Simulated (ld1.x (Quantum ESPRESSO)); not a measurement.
**Pseudopotential generation for Ru: ultrasoft, PBEsol**

Aim: build the potential from the settings below, then test how well it stands in for the atom: other configurations, scattering, ghost states and the plane-wave cutoff that it needs.

Program: ld1.x (Quantum ESPRESSO) 7.5. Reference atom: PBEsol, scalar-relativistic, spherical and spin-unpolarised. All values are calculated.

### Step 1. Settings

The settings as typed:

```
element                 : ruthenium (Ru, Z = 44)
type                    : ultrasoft
frozen core             : [Ar] 3d10
valence charge          : 16
reference configuration : 4s2 4p6 4d7 5s1 5p0
partial waves           : 4s (bound): rcut 1.55, rcutus 1.95 bohr; 5s (bound): rcut 1.55, rcutus 1.95 bohr; 4p (bound): rcut 1.65, rcutus 1.85 bohr; 5p (bound, empty): rcut 1.65, rcutus 1.85 bohr; 4d (bound): rcut 1.40, rcutus 1.70 bohr; 4d channel at 0.9 Ry: rcut 1.40, rcutus 1.70 bohr
local potential         : all-electron potential smoothed inside 1.80 bohr (lloc = -1)
core correction         : not asked for
augmentation charge     : built from norm-conserving waves at rcut, not smoothed further
```

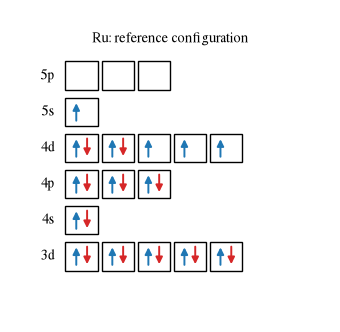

The outer shells as boxes. The arrows follow Hund's rule for the drawing; the calculation itself is spin-unpolarised.

The nodes and maxima of the atom's own shells, from an earlier all-electron run, set the scale for the radii.

All-electron outer shells of the reference configuration (PBEsol, scalar-relativistic, ld1.x):

| shell | level (eV) | outermost node (bohr) | outermost maximum (bohr) |
| --- | --- | --- | --- |
| 3p | -446.95 | 0.16 | 0.36 |
| 3d | -273.13 | – | 0.30 |
| 4s | -76.31 | 0.48 | 0.92 |
| 4p | -46.38 | 0.49 | 0.98 |
| 4d | -5.22 | 0.48 | 1.21 |
| 5s | -4.27 | 1.24 | 2.73 |
| 5p | -0.87 | 1.41 | 3.87 |

### Step 2. The generation run

Contents of Ru.in:

```
 &input
   title='Ru', zed=44., rel=1, dft='PBESOL', iswitch=3,
   config='[Kr] 4d7 5s1 5p0',
   nld=3, rlderiv=2.15, eminld=-8.0, emaxld=5.0, deld=0.04
 /
 &inputp
   pseudotype=3, tm=.true., lloc=-1, rcloc=1.80,
   nlcc=.false.,
   file_pseudopw='Ru.UPF', file_wfcaegen='ae.wfc', file_wfcncgen='nc.wfc', file_beta='beta', file_chi='chi', file_wfcusgen='us.wfc'
 /
6
4S  1  0   2.00   0.00  1.55  1.95  0.0
5S  2  0   1.00   0.00  1.55  1.95  0.0
4P  2  1   6.00   0.00  1.65  1.85  0.0
5P  3  1   0.00   0.00  1.65  1.85  0.0
4D  3  2   7.00   0.00  1.40  1.70  0.0
4D  3  2   0.00   0.90  1.40  1.70  0.0
 &test
   configts(1)='4s2 4p6 4d7 5s1 5p0'
 /
```

On the command line:

```bash
ld1.x < Ru.in > Ru.out
```

What the program wrote to Ru.out (without the banner and most projector matrices):

```text
     Program LD1 v.7.5
     --------------------------- All-electron run ----------------------------

     Ru
     scalar relativistic calculation

     atomic number is 44.00
     dft =PBESOL   lsd =0 sic =0 latt =0  beta=0.20 tr2=1.0E-14
     Exchange-correlation= PBESOL
                           (   1   4  10   8   0   0   0)
     mesh =1233 r(mesh) = 101.06970 a.u. xmin = -7.00 dx = 0.01250
     1 Ry =  13.60569312 eV, c = 137.03599908

     n l     nl                  e(Ry)          e(Ha)          e(eV)
     1 0     1S 1( 2.00)     -1611.4219      -805.7110    -21924.5120
     2 0     2S 1( 2.00)      -231.7044      -115.8522     -3152.4986
     2 1     2P 1( 6.00)      -207.5575      -103.7788     -2823.9643
     3 0     3S 1( 2.00)       -40.7836       -20.3918      -554.8887
     3 1     3P 1( 6.00)       -32.8500       -16.4250      -446.9467
     4 0     4S 1( 2.00)        -5.6090        -2.8045       -76.3146
     4 1     4P 1( 6.00)        -3.4088        -1.7044       -46.3795
     3 2     3D 1(10.00)       -20.0745       -10.0373      -273.1280
     4 2     4D 1( 7.00)        -0.3834        -0.1917        -5.2165
     5 0     5S 1( 1.00)        -0.3137        -0.1569        -4.2681
     5 1     5P 1( 0.00)        -0.0636        -0.0318        -0.8649

     final scf error:  8.6E-15 reached in  31 iterations

     Etot =   -9056.870064 Ry,   -4528.435032 Ha, -123224.994752 eV

     Ekin =    9364.981604 Ry,    4682.490802 Ha,  127417.065804 eV
     Encl =  -21853.245723 Ry,  -10926.622861 Ha, -297328.555044 eV
     Eh   =    3693.446866 Ry,    1846.723433 Ha,   50251.904628 eV
     Exc  =    -262.052812 Ry,    -131.026406 Ha,   -3565.410140 eV

     normalization and overlap integrals

     s(1S/1S) =  1.000000  <r> =   0.0334  <r2> =    0.0015  r(max) =   0.0216
     s(2S/2S) =  1.000000  <r> =   0.1457  <r2> =    0.0250  r(max) =   0.1229
     s(2P/2P) =  1.000000  <r> =   0.1270  <r2> =    0.0197  r(max) =   0.0981
     s(3S/3S) =  1.000000  <r> =   0.4030  <r2> =    0.1859  r(max) =   0.3600
     s(3P/3P) =  1.000000  <r> =   0.4032  <r2> =    0.1891  r(max) =   0.3555
     s(4S/4S) =  1.000000  <r> =   1.0186  <r2> =    1.1768  r(max) =   0.9193
     s(4P/4P) =  1.000000  <r> =   1.1284  <r2> =    1.4621  r(max) =   0.9785
     s(3D/3D) =  1.000000  <r> =   0.3843  <r2> =    0.1768  r(max) =   0.3022
     s(4D/4D) =  1.000000  <r> =   1.7030  <r2> =    3.6423  r(max) =   1.2102
     s(5S/5S) =  1.000000  <r> =   3.3581  <r2> =   13.0619  r(max) =   2.7273
     s(5P/5P) =  1.000000  <r> =   5.2664  <r2> =   33.5220  r(max) =   3.8702

     ------------------------ End of All-electron run ------------------------

     --------------------- Generating US pseudopotential ---------------------

      Generating local potential from pseudized AE potential:
      Matching radius rcloc =   1.8000

      Local pseudo, rcloc= 1.805 Estimated cut-off energy=     7.75 Ry

      Wfc   4S  rcut= 1.554  Using Troullier-Martins method
      Wfc-us  4S rcutus= 1.946  Estimated cut-off energy=    15.12 Ry

      Wfc   5S  rcut= 1.554  Using Troullier-Martins method
      Wfc-us  5S rcutus= 1.946  Estimated cut-off energy=    30.87 Ry

      Wfc   4P  rcut= 1.634  Using Troullier-Martins method
      Wfc-us  4P rcutus= 1.851  Estimated cut-off energy=    24.99 Ry

      Wfc   5P  rcut= 1.634  Using Troullier-Martins method
      Wfc-us  5P rcutus= 1.851  Estimated cut-off energy=    46.39 Ry

      Wfc   4D  rcut= 1.406  Using Troullier-Martins method
      Wfc-us  4D rcutus= 1.717  Estimated cut-off energy=    38.84 Ry

      Wfc   4D  rcut= 1.406  Using Troullier-Martins method
      Wfc-us  4D rcutus= 1.717  Estimated cut-off energy=    45.45 Ry

     ------------------- End of pseudopotential generation -------------------

     [... the all-electron block is printed once more ...]


     Computing logarithmic derivative in   2.13738
     Message from routine run_pseudo:
     Warning: convergence not achieved
     Computing logarithmic derivative in   2.13738
     Computing the partial wave expansion
     R is outside the sphere for l=    0 j= 0.00
     R is outside the sphere for l=    0 j= 0.00
     R is outside the sphere for l=    1 j= 0.00
     R is outside the sphere for l=    1 j= 0.00
     R is outside the sphere for l=    2 j= 0.00
     R is outside the sphere for l=    2 j= 0.00

     ---------------------- Testing the pseudopotential ----------------------

     Ru
     scalar relativistic calculation

     atomic number is 44.00   valence charge is 16.00
     dft =PBESOL   lsd =0 sic =0 latt =0  beta=0.20 tr2=1.0E-14
     mesh =1233 r(mesh) = 101.06970 xmin = -7.00 dx = 0.01250

     n l     nl             e AE (Ry)        e PS (Ry)    De AE-PS (Ry)
     1 0     4S   1( 2.00)       -5.60902       -5.68072        0.07170  !
     2 1     4P   1( 6.00)       -3.40883       -3.47989        0.07106  !
     3 2     4D   1( 7.00)       -0.38341       -0.44506        0.06166  !
     2 0     5S   1( 1.00)       -0.31370       -0.23841       -0.07529  !
     3 1     5P   1( 0.00)       -0.06357       -0.05716       -0.00641  !

     eps = 1.1E-11  iter =201

     Etot =   -9056.870064 Ry,   -4528.435032 Ha, -123224.994752 eV
     Etotps =  -189.634128 Ry,     -94.817064 Ha,   -2580.103756 eV

     Ekin =      52.940055 Ry,      26.470028 Ha,     720.286148 eV
     Encl =    -384.329647 Ry,    -192.164824 Ha,   -5229.071235 eV
     Ehrt =     160.037913 Ry,      80.018956 Ha,    2177.426727 eV
     Ecxc =     -19.451704 Ry,      -9.725852 Ha,    -264.653912 eV
     Epseu=       1.169254 Ry,       0.584627 Ha,      15.908516 eV

     ---------------------- End of pseudopotential test ----------------------
```

It took 5.1 s on 1 thread of Neoverse-V1, shared host. (Generation and the later configuration tests together.)

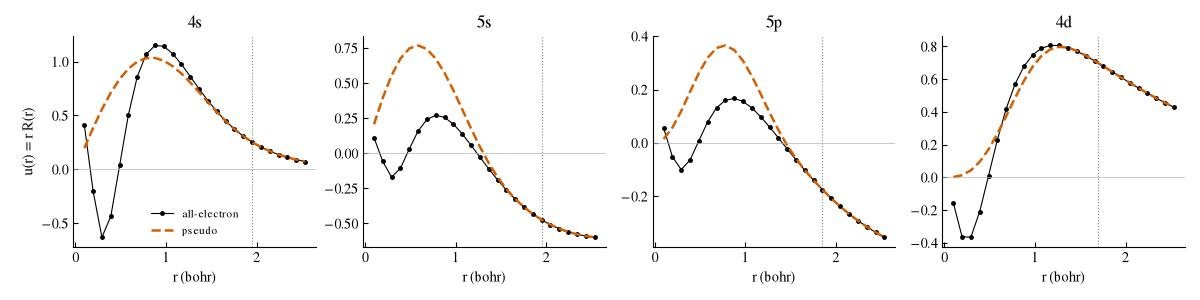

Bound waves of the atom and their pseudo partners (4s, 5s, 5p, 4d), with the matching radii dotted. The curves join 26 sampled radii, too few to resolve the innermost nodes.

(Continued in part 2 of 2.)
